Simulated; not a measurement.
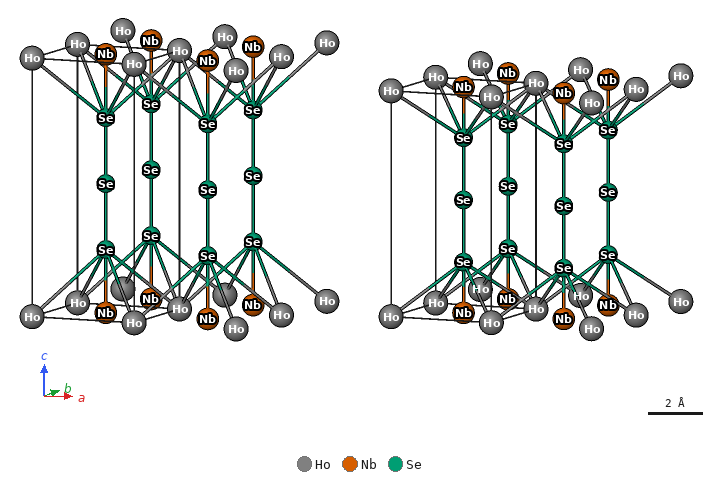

Two geometries of a crystal of HoNbSe3 (a generated structure, set up in P4/mmm) (coarse preliminary run), drawn at one scale. One is the start of a relaxation, the other its converged end. The picture is a ball-and-stick view of the cell of the calculation, repeated 2 × 2 × 1 with one cell outlined, seen slightly off an axis.

The calculation used DFT PBE, scalar-relativistic, plane waves, PAW; 4f electrons in the core of a trivalent norm-conserving potential. Set-up: plane-wave cutoff 690 eV; k-point mesh 4 × 4 × 2; occupations gaussian; smearing width 0.1 eV; no spin polarisation; cell and atoms relaxed; force threshold 0.04 eV/Å; at most 70 steps.

Which geometry has the lower energy?

Answer. The left one is the relaxed one. The energy falls by 7.338 eV per cell of the calculation in 5 accepted moves (6 points after the start). The largest force component goes from 17 to 0.038 eV/Å. Pressure: 31.50 GPa at the start and 0.05 GPa at the end. The SCF was repeated once at an unchanged geometry on a basis and grid sized afresh for the cell, which shifted the energy by 4.8 meV per cell of the calculation at most. The largest moves relative to the cell, 0.20 Å, are those of Se atoms. Ho and Nb stay in place. The volume changes by +18.5 %, with a = b 4.097 → 4.169 Å (+1.8 %), c 8.512 → 9.743 Å (+14.5 %). Some distances before and after: Nb–Se 1.909 → 2.386 Å, Ho–Se 3.470 → 3.793 Å, Se–Se 2.347 → 2.485 Å, Ho–Nb 2.897 → 2.948 Å. Bond angles that change, for instance: Ho–Se–Ho 113.2° → 102.0°, Ho–Se–Ho 72.4° → 66.7°, Ho–Se–Se 123.4° → 129.0°. The space group stays P4/mmm (No. 123). Cost: 99 s on 1 thread of Intel(R) Xeon(R) Processor @ 2.70GHz, on a shared host, peak memory 0.59 GiB.

Limits of the set-up: the k-point mesh is coarse for a cell with partly filled bands.
